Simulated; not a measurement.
```xyz
9

C    -0.0825   -0.9097   -0.7106
C     0.4814    0.1950    0.1091
F     1.8294    0.3130    0.0672
C    -0.1997    1.0702    0.8729
F    -1.5428    1.0172    0.9662
H    -1.1840   -0.9284   -0.6204
H     0.3218   -1.8903   -0.3816
H     0.1888   -0.7838   -1.7801
H     0.2761    1.8705    1.4602
```

Computed with RKS PBE-D4/def2-SVP.

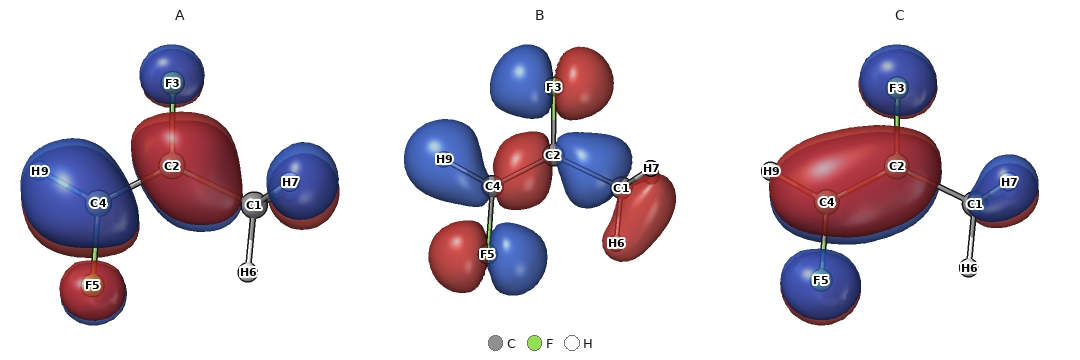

C3H4F2 (SMILES CC(F)=CF). Three frontier orbitals at ±0.1 Å⁻³ᐟ² (blue and red are the two phases), in no order.

> Which picture is the HOMO−1, the HOMO and the LUMO?

B is the HOMO−1 (−8.31 eV). By Hirshfeld shares it lies mainly on F3 (about 30 %), F5 (about 25 %), C2 (about 10 %), C4 (about 10 %), C1 (about 10 %) and H9 (about 5 %). C is the HOMO (−5.59 eV). Its weight (Hirshfeld) is mainly on C4 (about 35 %), C2 (about 30 %), F5 (about 15 %) and F3 (about 15 %); π-bonding across C4–C2. A is the LUMO (−0.37 eV). Its weight (Hirshfeld) is mainly on C4 (about 35 %), C2 (about 35 %), F5 (about 5 %), C1 (about 5 %) and F3 (about 5 %); π-antibonding (π*) across C4–C2.

> What is the HOMO–LUMO gap?

5.22 eV between the orbital energies.

Time and hardware: the PBE-D4/def2-SVP relaxation behind this (9 atoms in its input) took 32 s (wall time) on one thread of Arm Neoverse N1, with a peak memory of 0.11 GiB. Command: `dft run input.yaml --threads 1 --pin off --max-ram 2048MiB --backend cpu --events-out ev --progress --plain --runs-dir out`. The host was shared, and the program was a development build.
